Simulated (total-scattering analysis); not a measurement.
# Liquid Fe: a peak for each shell of neighbours

Liquid Fe at 2220 K, in a periodic box of 450 atoms; classical molecular dynamics, EAM Fe potential (Mendelev et al., Philos. Mag. 83, 3977 (2003)). The density is 6.83 g/cm³. All curves are averages over 8.0 ps. How it was made: 450 atoms placed at random at 7.03 g/cm³, melted at 2440 K for 8 ps, cooled at 50 K/ps.

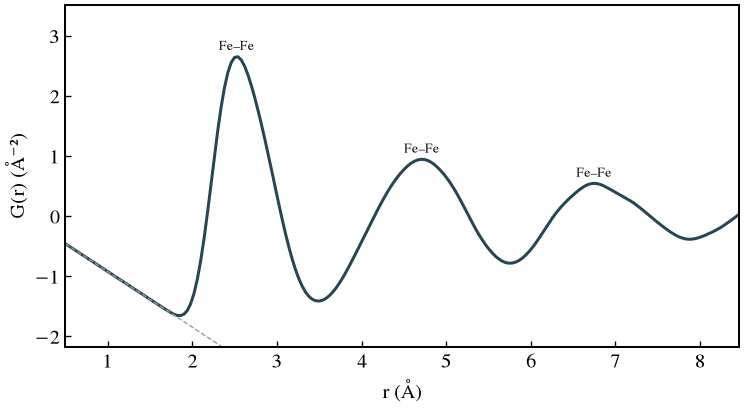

The first peak marks the nearest neighbours, whose g(r) is highest at 2.51 Å; up to the first minimum of g(r), at 3.44 Å, there are 12.4 of them. g(r) is still 0.5 there, so the count depends on where the shell is taken to end. Further peaks are lower, because the order fades with distance. The dashed line is −4πρ₀r, with 0.0736 atoms per Å³; G(r) runs along it at small r, where there are no pairs. The curve includes the broadening of a measurement up to Q = 18 Å⁻¹ with a Lorch window.

Unless a measurement is named, the values are calculated.

The run (LAMMPS, dynamics of 13783 steps in all, Fe, 450 atoms) took 10 s on 1 thread of Arm Neoverse V1, shared host.
